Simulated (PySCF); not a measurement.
## NMR shielding calculation, with input and output: C3H2F3O3S (charge −1)

- system: C3H2F3O3S, charge −1
- method: GIAO PBE0/pcSseg-1 NMR shielding, non-relativistic, gas phase (PySCF 2.14.0)

The geometry comes from this level: GFN2-xTB, MD frame at 625 fs, 400 K. It belongs to a series of runs on one base structure; here: MD frame at 625 fs, 400 K. Figures and captions count atoms from 1; the log counts them from 0 in places.

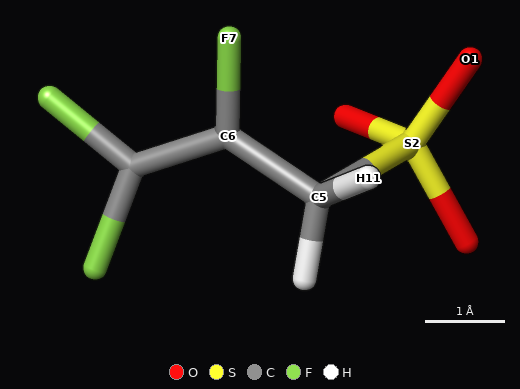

Fig. 1: The input geometry (stick view, seen at a tilt; atoms are numbered from 1 in the order of the input). Bond lengths as drawn: C–C 1.39 to 1.42 Å, C–F 1.33 to 1.42 Å, C–H 1.08 Å, C–S 1.94 Å and O–S 1.43 to 1.48 Å.

Input file
```
{"job": {"kind": "nmr", "xc": "PBE0", "basis": "pcSseg-1", "pop": false}, "charge": -1, "multiplicity": 1}
O     -2.160100     0.559100     1.994200
S     -1.935200    -0.235500     0.822800
O     -2.867600    -0.106100    -0.318600
O     -1.704700    -1.667900     1.036600
C     -0.340500     0.446800    -0.050200
C      0.683100    -0.333900     0.551900
F      1.049200    -0.007900     1.788500
C      1.406900    -1.375700    -0.009700
F      2.406900    -2.034300     0.696200
F      1.517300    -1.778900    -1.366700
H     -0.455800     1.464800     0.287200
H     -0.436900     0.220500    -1.103100
```

The first line tells a small driver script what to run in PySCF; the rest is the geometry in Å.

Hardware: 1 CPU thread, shared host.

Command:
```bash
OMP_NUM_THREADS=1 python <driver script> task.json out
```

What the program printed
```
coarse grid: 12640 points
cycle   1  E = -1037.4800349265  dE =  2.250e+00  |g| = 1.506e+00  |ddm| = 3.639e+00
cycle   2  E = -1034.9140672810  dE =  2.566e+00  |g| = 3.332e+00  |ddm| = 4.414e+00
cycle   3  E = -1037.7828534097  dE = -2.869e+00  |g| = 6.294e-01  |ddm| = 3.992e+00
cycle   4  E = -1037.8791955529  dE = -9.634e-02  |g| = 1.916e-01  |ddm| = 7.469e-01
cycle   5  E = -1037.8841995890  dE = -5.004e-03  |g| = 1.487e-01  |ddm| = 2.995e-01
cycle   6  E = -1037.8880049151  dE = -3.805e-03  |g| = 3.038e-02  |ddm| = 1.313e-01
cycle   7  E = -1037.8881700377  dE = -1.651e-04  |g| = 1.212e-02  |ddm| = 3.870e-02
cycle   8  E = -1037.8881994485  dE = -2.941e-05  |g| = 3.133e-03  |ddm| = 1.183e-02
cycle   9  E = -1037.8882007514  dE = -1.303e-06  |g| = 1.642e-03  |ddm| = 3.646e-03
final grid: 124552 points
cycle  10  E = -1038.0005163109  dE = -3.553e-05  |g| = 1.269e-02  |ddm| = 2.328e-02
cycle  11  E = -1038.0004663172  dE =  4.999e-05  |g| = 2.078e-02  |ddm| = 2.689e-02
cycle  12  E = -1038.0005472247  dE = -8.091e-05  |g| = 1.465e-03  |ddm| = 1.673e-02
cycle  13  E = -1038.0005475579  dE = -3.332e-07  |g| = 5.377e-04  |ddm| = 1.570e-03
cycle  14  E = -1038.0005476049  dE = -4.703e-08  |g| = 2.162e-04  |ddm| = 5.475e-04
cycle  15  E = -1038.0005476131  dE = -8.229e-09  |g| = 3.933e-05  |ddm| = 1.985e-04
cycle  16  E = -1038.0005476134  dE = -2.919e-10  |g| = 1.463e-05  |ddm| = 4.223e-05
```

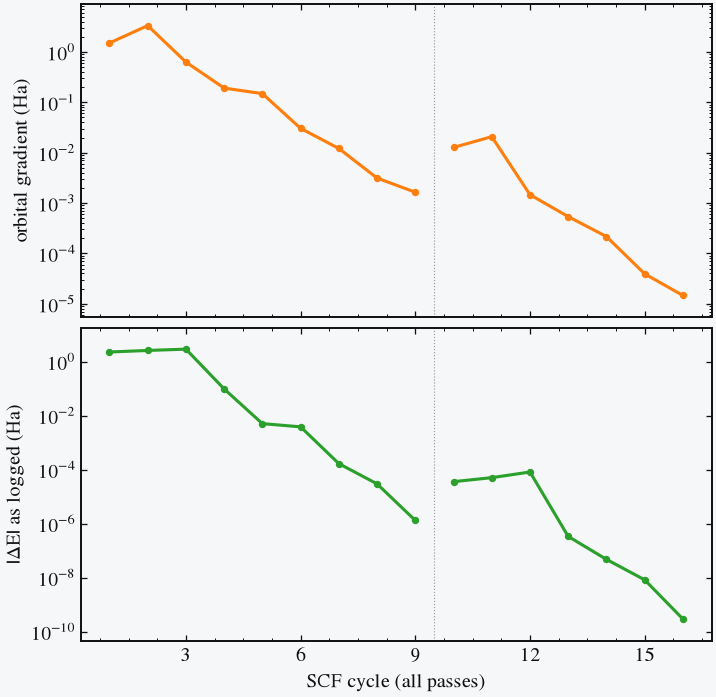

Fig. 2: Convergence of the self-consistent field: orbital gradient and size of the energy change against the SCF cycle. The dotted line marks the change from a coarse to the final integration grid. The first 9 cycles use a coarse grid, the final grid takes over at cycle 10, and the field converges after 16 cycles in all.

```
converged SCF energy = -1038.0005476134

GIAO shielding tensors (ppm)
atom      isotropic    diamagn.    paramagn.     s11        s22        s33       span
  0 O       89.036     400.897    -311.861     29.380     87.252    150.476    121.097
  1 S      173.643    1049.009    -875.366     43.874    218.606    258.451    214.577
  2 O       43.827     402.335    -358.508    -42.840     35.117    139.204    182.044
  3 O       75.548     402.194    -326.646     51.271     53.002    122.371     71.100
  4 C      123.363     254.952    -131.589     94.110    110.663    165.316     71.207
  5 C       37.333     253.148    -215.815     -5.015     30.331     86.682     91.697
  6 F      335.302     474.094    -138.793    252.051    351.623    402.231    150.180
  7 C       -9.423     249.721    -259.145    -54.835    -16.349     42.914     97.750
  8 F      271.534     471.348    -199.814    220.467    290.277    303.858     83.391
  9 F      276.578     476.325    -199.747    172.623    322.156    334.954    162.330
 10 H       27.970      32.441      -4.472     25.812     27.661     30.435      4.623
 11 H       28.313      33.571      -5.258     24.877     29.344     30.719      5.842
```

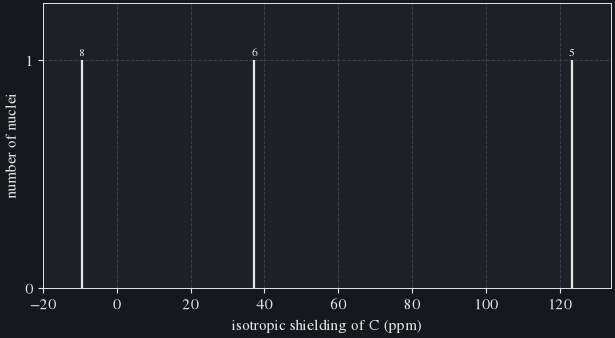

Fig. 3: Isotropic shieldings of the carbon nuclei in this fixed geometry, labelled by atom number; shielding grows to the right, so chemical shift grows to the left. The least shielded is C8 (−9.4 ppm), the most shielded C5 (123.4 ppm).

Results in brief

```csv
quantity,value
outcome,converged
total energy,−1038.000548 hartree
HOMO,−2.43 eV
LUMO,3.32 eV
"isotropic shielding, O",43.8 to 89.0 ppm
"isotropic shielding, S",173.6 ppm
"isotropic shielding, C",−9.4 to 123.4 ppm
"isotropic shielding, F",271.5 to 335.3 ppm
"isotropic shielding, H",28.0 to 28.3 ppm
wall time,39 s
peak memory,0.89 GiB
```

Hardware used: one thread of Arm Neoverse N1. The machine was shared with other jobs.
